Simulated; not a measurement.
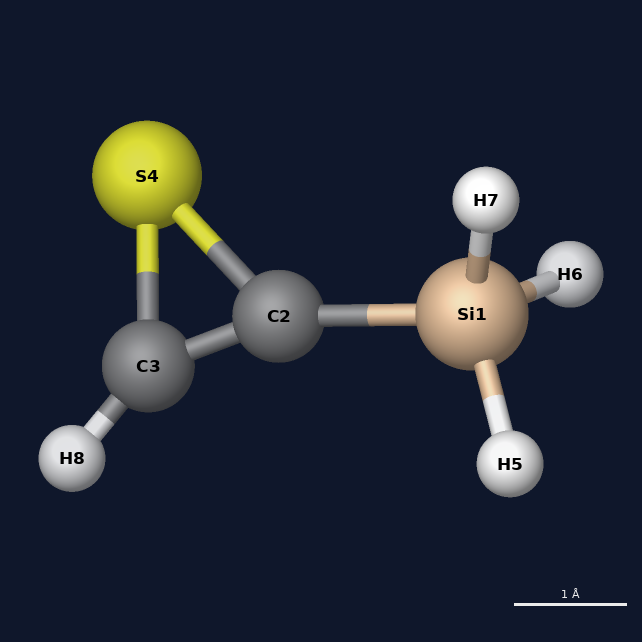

Computed geometry: PBE0-D4/def2-TZVP optimisation. No frequency run is at hand to confirm it as a minimum.

What is the geometry at Si1?

Answer. Si1 has 4 neighbours (C2 at 1.83, H5 at 1.48, H6 at 1.48, H7 at 1.48 Å); the arrangement is tetrahedral.

Which bond is the longest?

Answer. C2–S4, 1.900 Å.

What is the dihedral angle Si1–C2–S4–C3?

Answer. 180° in size, that is anti.

Time and hardware: the PBE0-D4/def2-TZVP run behind this (8 atoms in its input) needed 28 s on 2 threads of Arm Neoverse V2. The host was shared, so the time is rough. The program was a development build.
